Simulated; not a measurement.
# Dielectric response of MgSe (110) films

How well do thin rocksalt MgSe (110) films screen a perpendicular field?

Calculated with an electronic-structure code; plane-wave DFT, PBEsol, built-in PAW.

### 1. The starting structure

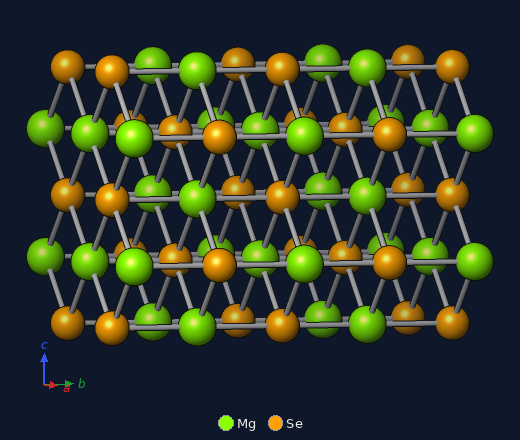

The starting structure, seen from the side, with the c axis up (magnesium green, selenium orange). 2×2×1 cells are drawn. Some periodic images of atoms are drawn too.

The cell holds 10 atoms: 5 Mg and 5 Se. Cell: a = 3.861 Å, b = 5.460 Å, c = 25.722 Å, α = 90.0°, β = 90.0°, γ = 90.0°. It derives from MgSe (rocksalt MgSe). Vacuum lies along c.

### 2. Relaxation, 10 atoms, units 5

The structure is relaxed first, because levels and dipoles at a surface follow the positions of the outer atoms.

Contents of input.yaml:

```yaml
crystal:
  lattice:
    - [3.86080303, 0.0, 0.0]
    - [0.0, 5.46, 0.0]
    - [0.0, 0.0, 25.7216060506]
  atoms:
    - { symbol: Mg, position: [0.5, 0.5, 0.3499003904] }
    - { symbol: Se, position: [0.5, 0.0, 0.3499003904] }
    - { symbol: Mg, position: [0.0, 0.0, 0.4249501952] }
    - { symbol: Se, position: [0.0, 0.5, 0.4249501952] }
    - { symbol: Mg, position: [0.5, 0.5, 0.5] }
    - { symbol: Se, position: [0.5, 0.0, 0.5] }
    - { symbol: Mg, position: [0.0, 0.0, 0.5750498048] }
    - { symbol: Se, position: [0.0, 0.5, 0.5750498048] }
    - { symbol: Mg, position: [0.5, 0.5, 0.6500996096] }
    - { symbol: Se, position: [0.5, 0.0, 0.6500996096] }
kpoints:
  mp_grid: { grid: [8, 6, 1] }
hamiltonian:
  xc: pbesol
scf:
  occupations: { method: fixed }
  convergence: { dr2_threshold: 1.0e-09 }
efield:
  axis: 3
  dipole_correction: true
  ramp_position: 0.97
  ramp_width: 0.06
relax:
  f_tol: 0.003
  max_steps: 100
output:
  eigenvalues: true
  write_potential: true
  write_density: true
  volumetric_format: npy
```

The run is started by

```
$ dft run input.yaml --threads 4 --pin off --max-ram 12288MiB --backend cpu --events-out ev --progress --plain --runs-dir out
```

Numbers of over 12 decimals in the logs are rounded to 6 here.

Log:

```text
Engine: dft, aarch64-unknown-linux-gnu
Pseudopotentials: kind: paw
Pseudopotential: Mg, paw, valence charge 10, recommended cutoff 420 eV (normal), Mg.paw
Pseudopotential: Se, paw, valence charge 16, recommended cutoff 420 eV (normal), Se.paw
Functional definition: PBEsol
  exchange = pbesol_x
  correlation = pbesol_c
Crystal: 10 atoms, lattice volume = 542.211 Å³
Basis set: ecut = 420 eV, 10639 PW (Γ), exchange–correlation on 54×80×360 points (8 copies of the dense FFT grid, shifted against one another)
Bands: 78, of which v1, the nominal top of the filled ones, is band 65 counted from 1 (64 counted from 0)
Symmetry: 4 space group operations
k-points: 20 of 48
Non-local potential: Mg, projectors of the file, l = 0: 3, l = 1: 2, l = 2: 1
Non-local potential: Se, projectors of the file, l = 0: 2, l = 1: 2, l = 2: 3, l = 3: 1
PAW form: soft (Blöchl's): semilocal exchange-correlation on the pseudo side does not see the compensation charge
PAW frozen core: Mg, regenerated for the run's functional, and the local potential with it (the file was generated under x = pbe(κ = 0.804, μ = 0.219515), c = pbe(β = 0.066725))
PAW frozen core: Se, regenerated for the run's functional, and the local potential with it (the file was generated under x = pbe(κ = 0.804, μ = 0.219515), c = pbe(β = 0.066725))
PAW one-centre angular grid: Mg, 110 points (default); XC on 64 Gauss nodes
PAW one-centre angular grid: Se, 590 points (default); XC on 64 Gauss nodes
Initial density: superposition of atomic densities (neutral atoms: chi_scale 0, normalization atom), corrected by the library's trained network
Initial wavefunctions: pseudopotential atomic-orbital guess
Functional: x = pbesol(κ = 0.804, μ = 0.123457), c = pbesol(β = 0.046)
SCF iter   1: F=—  HF=-36691.359769 eV  |F-HF|=—  |Δ(HF+E_count)|=         —  Δρ=1.64e-3  dr2=1.74e-2  ethr=1.77e-3  p=-0.000 e·Å  D=-1.49e-14 V/Å  ΔV_dip=0.00 eV  dr2_dipole=1.22e-8  V_vac-E_F(+/−)=4.19/4.19 eV  ⟨swp⟩=5.6  Hψ=4929  notcnv=0  defer=214
efield: sawtooth ramp at fractional position 0.9700 (set: `efield.ramp_position`, or a place that a band, a saddle search or an elastic batch's reference lends), width 0.0600; the density the first Hamiltonian is built on has a dipole p = -0.000 e·Å; the dipole correction subtracts the counter field D = -1.49e-14 V/Å, which shifts the + side's vacuum level by +0.00 eV against the − side's; the planar-averaged density in the ramp window peaks in size at 1.2e-6 e/Å³
preconditioner: auto → Resta (q_TF=auto, 2.150 Å⁻¹)  ε∞=2.2  [insulator: Δε(μ)=0.356 eV  Ē_g=9.181 eV  n_scr=96 (ndim 8)  ℏωp=10.1 eV  f_vac=0.575  ε∞_Penn≈2.2  vacuum switching on, ρ_ref=6.1e-3 e/Å³]
SCF iter   2: F=—  HF=-36691.356012 eV  |F-HF|=—  |Δ(HF+E_count)|=   3.76e-3  Δρ=7.35e-4  dr2=2.71e-3  ethr=1.34e-5  p=-0.000 e·Å  D=-2.16e-5 V/Å  ΔV_dip=0.00 eV  dr2_dipole=3.00e-8  V_vac-E_F(+/−)=4.21/4.21 eV  ⟨swp⟩=3.0  Hψ=3095  notcnv=0  defer=220
density mixer auto → msr1: gapped (density of states about μ 0.19 of a free-electron gas's, 96 screened modes)
SCF iter   3: F=—  HF=-36691.356757 eV  |F-HF|=—  |Δ(HF+E_count)|=   7.45e-4  Δρ=2.58e-4  dr2=4.62e-4  ethr=2.08e-6  p=0.000 e·Å  D=3.17e-5 V/Å  ΔV_dip=-0.00 eV  dr2_dipole=8.57e-8  V_vac-E_F(+/−)=4.22/4.22 eV  ⟨swp⟩=2.3  Hψ=2237  notcnv=0  defer=220
SCF iter   4: F=—  HF=-36691.356873 eV  |F-HF|=—  |Δ(HF+E_count)|=   1.16e-4  Δρ=7.82e-5  dr2=9.98e-5  ethr=3.56e-7  p=-0.000 e·Å  D=-3.92e-5 V/Å  ΔV_dip=0.00 eV  dr2_dipole=1.31e-7  V_vac-E_F(+/−)=4.22/4.22 eV  ⟨swp⟩=2.0  Hψ=1807  notcnv=0  defer=220
SCF iter   5: F=—  HF=-36691.356872 eV  |F-HF|=—  |Δ(HF+E_count)|=   4.15e-7  Δρ=2.76e-5  dr2=6.87e-6  ethr=7.68e-8  p=0.000 e·Å  D=2.60e-5 V/Å  ΔV_dip=-0.00 eV  dr2_dipole=5.77e-8  V_vac-E_F(+/−)=4.22/4.22 eV  ⟨swp⟩=2.0  Hψ=1736  notcnv=0  defer=208
SCF iter   6: F=—  HF=-36691.356741 eV  |F-HF|=—  |Δ(HF+E_count)|=   1.31e-4  Δρ=7.08e-6  dr2=4.57e-7  ethr=5.29e-9  p=-0.000 e·Å  D=-2.80e-5 V/Å  ΔV_dip=0.00 eV  dr2_dipole=6.64e-8  V_vac-E_F(+/−)=4.22/4.22 eV  ⟨swp⟩=2.0  Hψ=1904  notcnv=0  defer=197
SCF iter   7: F=—  HF=-36691.356741 eV  |F-HF|=—  |Δ(HF+E_count)|=   4.49e-7  Δρ=3.02e-6  dr2=3.09e-7  ethr=3.51e-10  p=0.000 e·Å  D=4.03e-5 V/Å  ΔV_dip=-0.00 eV  dr2_dipole=1.40e-7  V_vac-E_F(+/−)=4.22/4.22 eV  ⟨swp⟩=2.2  Hψ=1789  notcnv=0  defer=197
SCF iter   8: F=—  HF=-36691.356741 eV  |F-HF|=—  |Δ(HF+E_count)|=   1.68e-8  Δρ=1.25e-6  dr2=2.54e-8  ethr=2.38e-10  p=-0.000 e·Å  D=-9.85e-6 V/Å  ΔV_dip=0.00 eV  dr2_dipole=8.32e-9  V_vac-E_F(+/−)=4.22/4.22 eV  ⟨swp⟩=2.0  Hψ=1715  notcnv=0  defer=197
SCF iter   9: F=—  HF=-36691.356741 eV  |F-HF|=—  |Δ(HF+E_count)|=   1.29e-8  Δρ=4.52e-7  dr2=1.42e-9  ethr=1.96e-11  p=-0.000 e·Å  D=-5.13e-7 V/Å  ΔV_dip=0.00 eV  dr2_dipole=1.96e-11  V_vac-E_F(+/−)=4.22/4.22 eV  ⟨swp⟩=2.0  Hψ=1780  notcnv=0  defer=197
SCF iter  10: F=-36691.356741 eV  HF=-36691.356741 eV  |F-HF|=4.37e-10  |Δ(HF+E_count)|=   2.26e-9  Δρ=1.55e-7  dr2=1.51e-10  ethr=1.00e-12  p=-0.000 e·Å  D=-2.05e-7 V/Å  ΔV_dip=0.00 eV  dr2_dipole=3.51e-12  V_vac-E_F(+/−)=4.22/4.22 eV  ⟨swp⟩=23.4  Hψ=12106  notcnv=0
SCF 1 converged in 10 iterations: F = -36691.356741 eV  dr2 = 1.51e-10
  greatest PAW one-centre occupation: 1.000 electrons in one spin orbital (limit 2), on the Mg atom at site 2 (counted from 0), in its partial waves of l = 0
relax step   1: F+E_penalty+E_count = -36691.35674139 eV  Δ(F+E_penalty+E_count) = +0.000e0 eV  max|allowed force component| = 9.145e-1 eV/Å  Δτ_max = 0.0000 Å  (10 SCF iters, accepted)
Initial density: handed on by an earlier stage of this run
Initial wavefunctions: those handed on with the density
iter 1 solved again at ethr=6.33e-5 eV; its pass at ethr=3.10e-3 eV (dr2=8.22e-2 eV) is discarded
SCF iter   1: F=—  HF=-36691.635933 eV  |F-HF|=—  |Δ(HF+E_count)|=         —  Δρ=2.27e-3  dr2=8.11e-2  ethr=6.33e-5  p=-0.000 e·Å  D=-2.05e-7 V/Å  ΔV_dip=0.00 eV  dr2_dipole=1.02e-11  V_vac-E_F(+/−)=4.33/4.33 eV  ⟨swp⟩=1.6  Hψ=5373  notcnv=0  defer=216
efield: sawtooth ramp at fractional position 0.9700 (set: `efield.ramp_position`, or a place that a band, a saddle search or an elastic batch's reference lends), width 0.0600; the density the first Hamiltonian is built on has a dipole p = -0.000 e·Å; the dipole correction subtracts the counter field D = -2.05e-7 V/Å, which shifts the + side's vacuum level by +0.00 eV against the − side's; the planar-averaged density in the ramp window peaks in size at 3.7e-6 e/Å³
[...]
SCF iter   8: F=—  HF=-36691.670492 eV  |F-HF|=—  |Δ(HF+E_count)|=   1.42e-7  Δρ=1.14e-6  dr2=9.43e-9  ethr=6.75e-11  p=-0.000 e·Å  D=-4.83e-6 V/Å  ΔV_dip=0.00 eV  dr2_dipole=1.19e-9  V_vac-E_F(+/−)=4.83/4.82 eV  ⟨swp⟩=2.0  Hψ=1826  notcnv=0  defer=187  κ⁻¹=6.4e-7(r=7)
SCF iter   9: F=—  HF=-36691.670492 eV  |F-HF|=—  |Δ(HF+E_count)|=   9.10e-9  Δρ=4.94e-7  dr2=1.70e-9  ethr=7.25e-12  p=0.000 e·Å  D=8.41e-7 V/Å  ΔV_dip=-0.00 eV  dr2_dipole=2.56e-10  V_vac-E_F(+/−)=4.83/4.83 eV  ⟨swp⟩=2.0  Hψ=1722  notcnv=0  defer=187  κ⁻¹=1.1e-7(r=8)
SCF iter  10: F=-36691.670492 eV  HF=-36691.670492 eV  |F-HF|=1.27e-9  |Δ(HF+E_count)|=   1.35e-9  Δρ=2.38e-7  dr2=2.55e-10  ethr=1.00e-12  p=-0.000 e·Å  D=-1.15e-6 V/Å  ΔV_dip=0.00 eV  dr2_dipole=3.11e-12  V_vac-E_F(+/−)=4.83/4.83 eV  ⟨swp⟩=18.1  Hψ=9748  notcnv=0
SCF 3 converged in 10 iterations: F = -36691.670492 eV  dr2 = 2.55e-10
relax step   3: F+E_penalty+E_count = -36691.67049203 eV  Δ(F+E_penalty+E_count) = -2.444e-2 eV  max|allowed force component| = 6.918e-2 eV/Å  Δτ_max = 0.0729 Å  (10 SCF iters, accepted)
[...]
relax step   4: F+E_penalty+E_count = -36691.67186576 eV  Δ(F+E_penalty+E_count) = -1.374e-3 eV  max|allowed force component| = 8.881e-3 eV/Å  Δτ_max = 0.0197 Å  (8 SCF iters, accepted)
[...]
relax step   5: F+E_penalty+E_count = -36691.67185472 eV  Δ(F+E_penalty+E_count) = +1.104e-5 eV  max|allowed force component| = 1.383e-2 eV/Å  Δτ_max = 0.0124 Å  (8 SCF iters, rejected (line search))
SCF iter   1: F=—  HF=-36691.672145 eV  |F-HF|=—  |Δ(HF+E_count)|=         —  Δρ=1.19e-4  dr2=1.65e-4  ethr=1.16e-6  p=-0.000 e·Å  D=-3.44e-6 V/Å  ΔV_dip=0.00 eV  dr2_dipole=3.80e-10  V_vac-E_F(+/−)=4.81/4.80 eV  ⟨swp⟩=3.0  Hψ=2533  notcnv=0  defer=220
efield: sawtooth ramp at fractional position 0.9700 (set: `efield.ramp_position`, or a place that a band, a saddle search or an elastic batch's reference lends), width 0.0600; the density the first Hamiltonian is built on has a dipole p = -0.000 e·Å; the dipole correction subtracts the counter field D = -3.44e-6 V/Å, which shifts the + side's vacuum level by +0.00 eV against the − side's; the planar-averaged density in the ramp window peaks in size at 5.2e-6 e/Å³
preconditioner: auto → Resta (q_TF=auto, 2.150 Å⁻¹)  ε∞=2.2  [insulator: Δε(μ)=0.771 eV  Ē_g=9.337 eV  n_scr=96 (ndim 8)  ℏωp=10.1 eV  f_vac=0.583  ε∞_Penn≈2.2  vacuum switching on, ρ_ref=6.3e-3 e/Å³]
SCF iter   2: F=—  HF=-36691.672110 eV  |F-HF|=—  |Δ(HF+E_count)|=   3.52e-5  Δρ=5.56e-5  dr2=2.41e-5  ethr=1.27e-7  p=0.000 e·Å  D=2.71e-7 V/Å  ΔV_dip=-0.00 eV  dr2_dipole=1.86e-10  V_vac-E_F(+/−)=4.81/4.81 eV  ⟨swp⟩=2.0  Hψ=2062  notcnv=0  defer=219  κ⁻¹=1.0e0(r=1)
density mixer auto → broyden: gapped, where msr1 would fit the directions that read negative (density of states about μ 0.14 of a free-electron gas's, 96 screened modes)
SCF iter   3: F=—  HF=-36691.672105 eV  |F-HF|=—  |Δ(HF+E_count)|=   5.38e-6  Δρ=2.97e-5  dr2=5.96e-6  ethr=1.86e-8  p=-0.000 e·Å  D=-2.67e-6 V/Å  ΔV_dip=0.00 eV  dr2_dipole=1.65e-10  V_vac-E_F(+/−)=4.81/4.81 eV  ⟨swp⟩=2.0  Hψ=1758  notcnv=0  defer=150  κ⁻¹=1.2e-1(r=2)
SCF iter   4: F=—  HF=-36691.671975 eV  |F-HF|=—  |Δ(HF+E_count)|=   1.29e-4  Δρ=9.22e-6  dr2=5.22e-7  ethr=4.58e-9  p=-0.000 e·Å  D=-2.18e-7 V/Å  ΔV_dip=0.00 eV  dr2_dipole=8.24e-11  V_vac-E_F(+/−)=4.81/4.81 eV  ⟨swp⟩=2.0  Hψ=1753  notcnv=0  defer=137  κ⁻¹=9.1e-3(r=3)
SCF iter   5: F=—  HF=-36691.671975 eV  |F-HF|=—  |Δ(HF+E_count)|=   1.02e-7  Δρ=2.87e-6  dr2=3.23e-8  ethr=4.01e-10  p=-0.000 e·Å  D=-2.52e-6 V/Å  ΔV_dip=0.00 eV  dr2_dipole=1.33e-10  V_vac-E_F(+/−)=4.81/4.81 eV  ⟨swp⟩=2.0  Hψ=1887  notcnv=0  defer=137  κ⁻¹=2.3e-4(r=4)
SCF iter   6: F=—  HF=-36691.671975 eV  |F-HF|=—  |Δ(HF+E_count)|=   1.64e-8  Δρ=5.42e-7  dr2=2.33e-9  ethr=2.48e-11  p=0.000 e·Å  D=1.03e-6 V/Å  ΔV_dip=-0.00 eV  dr2_dipole=4.07e-10  V_vac-E_F(+/−)=4.81/4.81 eV  ⟨swp⟩=2.0  Hψ=1783  notcnv=0  defer=137  κ⁻¹=7.2e-5(r=5)
SCF iter   7: F=-36691.671975 eV  HF=-36691.671975 eV  |F-HF|=1.32e-9  |Δ(HF+E_count)|=   2.18e-9  Δρ=2.75e-7  dr2=4.57e-10  ethr=1.00e-12  p=-0.000 e·Å  D=-1.88e-6 V/Å  ΔV_dip=0.00 eV  dr2_dipole=3.32e-11  V_vac-E_F(+/−)=4.81/4.81 eV  ⟨swp⟩=14.7  Hψ=9156  notcnv=0
SCF 6 converged in 7 iterations: F = -36691.671975 eV  dr2 = 4.57e-10
relax step   6: F+E_penalty+E_count = -36691.67197550 eV  Δ(F+E_penalty+E_count) = -1.097e-4 eV  max|allowed force component| = 9.664e-4 eV/Å  Δτ_max = 0.0055 Å  (7 SCF iters, accepted)
SCF converged after 7 iterations
Stability not checked: this state was not tested for a lower state beside it, because the mixer in use, unlike msr1, does not test its closes by its own steps (another_mixer; see scf.mixing.algorithm and scf.lower_state_search)
Free energy (F): -36691.671975 eV
Harris-Foulkes:  -36691.671975 eV  (|F-HF|=1.32e-9)
Internal energy: -36691.671975 eV  (E = F + TS)
E sigma→0 (E₀):  -36691.671975 eV
Fermi energy:    0.053736 eV
Dipole field:    D = 0.000003 V/Å  (p = 0.000008 e·Å, saw-weighted, corrected)
Work function:   Φ+ = 4.8110 eV   Φ− = 4.8110 eV
Levels:          The Fermi level and band energies are counted from a zero that moves with the ramp; work functions are not
--- Per-component energies (eV) ---
  E_band       = -4548.645892
  E_kinetic    = 979.018353
  E_local      = -144005.835678  (includes V_loc(G=0)·N_el)
  E_nonlocal   = -2487.400566
  E_hartree    = 70345.677050
  E_xc         = -663.978151
  E_vxc        = -681.666321  (∫ρ·V_xc dr)
  E_paw        = -10744.763755  (= ΣΔE_a)
  E_vpaw       = 955.890387  (= ΣTr[D̂ρ^β])
  E_aug_tail   = -0.003002  (compensation charges beyond the density's cutoff)
  E_efield     = 0.000000  (sawtooth field / dipole correction)
  E_vefield    = -0.000000  (∫n·V_field dr)
  E_ewald      = 49880.277209
  E_core_change = 5.336564  (= ΣΔE_core)
  E_smearing   = -0.000000  (= −TS)
  E_closure    = 0.000000  (closes the sum)
  Σ components = -36691.671975   (vs F -36691.671975, Δ=0.00e0)
--- Forces (eV/Å), atoms counted from 1 ---
  atom   1  Mg     0.00000000     0.00000000    -0.00006193
  atom   2  Se     0.00000000     0.00000000     0.00094729
  atom   3  Mg     0.00000000     0.00000000    -0.00002692
  atom   4  Se     0.00000000     0.00000000     0.00015312
  atom   5  Mg     0.00000000     0.00000000     0.00002228
  atom   6  Se     0.00000000     0.00000000    -0.00003129
  atom   7  Mg     0.00000000     0.00000000     0.00007190
  atom   8  Se     0.00000000     0.00000000    -0.00018720
  atom   9  Mg     0.00000000     0.00000000     0.00007518
  atom  10  Se     0.00000000     0.00000000    -0.00096684
  max |Σ_I F_I| component: 4.41e-6 eV/Å
--- Band table (eV; the first three rows and the last of 20) ---
  k-point 0: bands = [... 61 lower, -0.7077, -0.3529, 0.0330, 0.0537, 0.8280, 1.7348, 2.3553, 3.4051, ... 9 higher]
  k-point 1: bands = [... 61 lower, -0.7400, -0.4097, -0.0123, 0.0122, 1.4406, 1.9000, 2.5926, 3.4904, ... 9 higher]
  k-point 2: bands = [... 61 lower, -0.7744, -0.5916, -0.0761, -0.0482, 2.1535, 2.4522, 3.0702, 3.3592, ... 9 higher]
  k-point 19: bands = [... 61 lower, -1.3778, -1.2904, -1.0026, -0.4706, 2.6861, 3.5632, 4.0370, 4.1263, ... 9 higher]
--- Relaxed structure (6 steps of the walk, 5 accepted, 0 SCFs on fresh bases) ---
  F+E_penalty+E_count = -36691.67197550 eV   max|allowed force component| = 9.664e-4 eV/Å
  atoms:
    - { symbol: Mg, position: [0.5, 0.5, 0.359901] }
    - { symbol: Se, position: [0.5, 0.0, 0.347947] }
    - { symbol: Mg, position: [0.0, 0.0, 0.419336] }
    - { symbol: Se, position: [0.0, 0.5, 0.425929] }
    - { symbol: Mg, position: [0.5, 0.5, 0.500000] }
    - { symbol: Se, position: [0.5, 0.0, 0.500000] }
    - { symbol: Mg, position: [0.0, 0.0, 0.580664] }
    - { symbol: Se, position: [0.0, 0.5, 0.574071] }
    - { symbol: Mg, position: [0.5, 0.5, 0.640099] }
    - { symbol: Se, position: [0.5, 0.0, 0.652053] }
```

The job ended after 2.5 min (4 threads of Arm Neoverse V1, shared host; peak memory 1.5 GiB; 9.8 min of CPU time).

The steps of the relaxation:

```
step  energy less that of the first step (eV)  largest force component (eV/Å)
   1                                   0.0000                          0.9145
   2                                  -0.2893                          0.2677
   3                                  -0.3138                          0.0692
   4                                  -0.3151                          0.0089
   5                                  -0.3151                          0.0138
   6                                  -0.3152                          0.0010
```

Relaxation step 5 was tried and not accepted.

The run keeps the 4 symmetry operations that it works with, so distortions that break them were not tested.

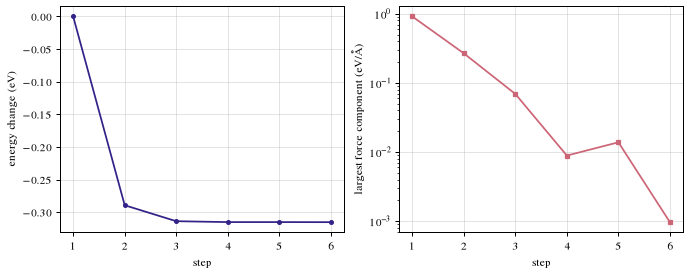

Energy and largest force along the relaxation.

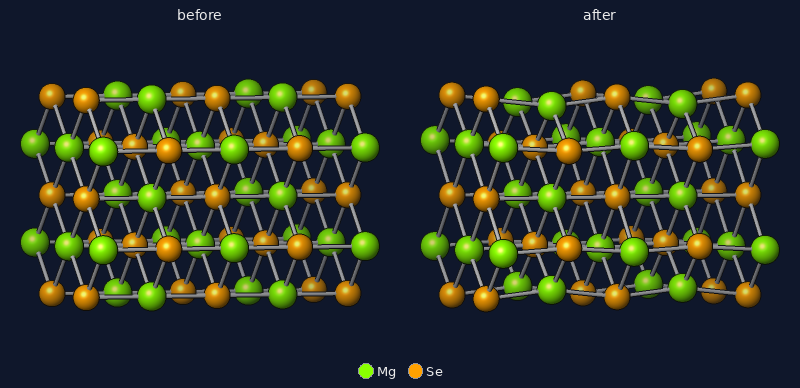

The structure before and after the relaxation, drawn at the same scale.

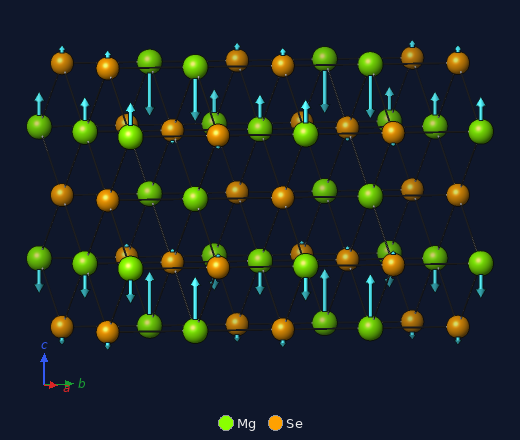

Displacements in the relaxation, exaggerated; the longest in the cell stands for 0.26 Å. 2×2×1 cells are drawn. Some periodic images of atoms are drawn too.

The atoms that moved most (Å):

```
atom     dx     dy      dz  length
 Mg1  0.000  0.000   0.257   0.257
 Mg9  0.000  0.000  -0.257   0.257
 Mg3  0.000  0.000  -0.144   0.144
 Mg7  0.000  0.000   0.144   0.144
Se10  0.000  0.000   0.050   0.050
 Se2  0.000  0.000  -0.050   0.050
 Se4  0.000  0.000   0.025   0.025
 Se8  0.000  0.000  -0.025   0.025
```

The relaxed structure:

```cif
data_structure
_symmetry_space_group_name_H-M 'P 1'
_symmetry_Int_Tables_number 1
_cell_length_a 3.8608
_cell_length_b 5.4600
_cell_length_c 25.7216
_cell_angle_alpha 90.000
_cell_angle_beta 90.000
_cell_angle_gamma 90.000
_cell_volume 542.21
loop_
_atom_site_label
_atom_site_type_symbol
_atom_site_fract_x
_atom_site_fract_y
_atom_site_fract_z
_atom_site_occupancy
Mg1 Mg 0.50000 0.50000 0.35990 1
Se2 Se 0.50000 0.00000 0.34795 1
Mg3 Mg 0.00000 0.00000 0.41934 1
Se4 Se 0.00000 0.50000 0.42593 1
Mg5 Mg 0.50000 0.50000 0.50000 1
Se6 Se 0.50000 0.00000 0.50000 1
Mg7 Mg 0.00000 0.00000 0.58066 1
Se8 Se 0.00000 0.50000 0.57407 1
Mg9 Mg 0.50000 0.50000 0.64010 1
Se10 Se 0.50000 0.00000 0.65205 1
```

This step gave:

* gap on the k-mesh: 0.7742 eV
* dipole along the normal: 8.48e-6 e·Å
* ionisation energy, upper face: 4.811 eV
* electron affinity, upper face: 4.037 eV

Running mean over 1.93 Å of the planar mean; the ramp of the sawtooth is left out. Table of electron's electrostatic potential energy less the highest filled level by z:

```
z (Å)  electron's electrostatic potential energy less the highest filled level (eV)
    4                                                                          4.81
    6                                                                          4.78
    8                                                                          1.42
   10                                                                         -4.26
   12                                                                         -2.84
   14                                                                         -2.85
   16                                                                         -4.01
   18                                                                          2.64
   20                                                                          4.80
   22                                                                          4.81
```

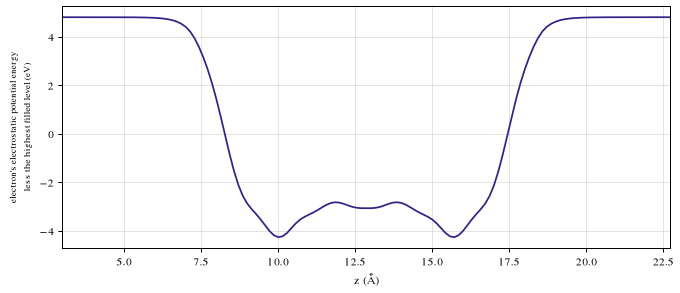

Electron's electrostatic potential energy less the highest filled level against z.

The relaxation took 6 steps and lowered the energy by 0.32 eV; the largest force on the free atoms ends at 9.7e-4 eV/Å.

The gap is 0.77 eV, with the valence edge 4.81 eV and the conduction edge 4.04 eV under the upper vacuum level.

[end of part 1 of 4]

[Logs are printed without paths, hosts, clocks, repeated set-up lines and the standing remarks that a program may print on its own settings, such as how far it seeks lower states.]

[Hosts, paths, dates, database ids (printed as entryN), source tags and the programs' standing remarks are cut or masked in the printed files.]

[Maps of the electrostatic potential energy from the program leave out the sawtooth potential of an applied field or a dipole correction, so their vacuum need not be flat; planar profiles and work functions include it.]
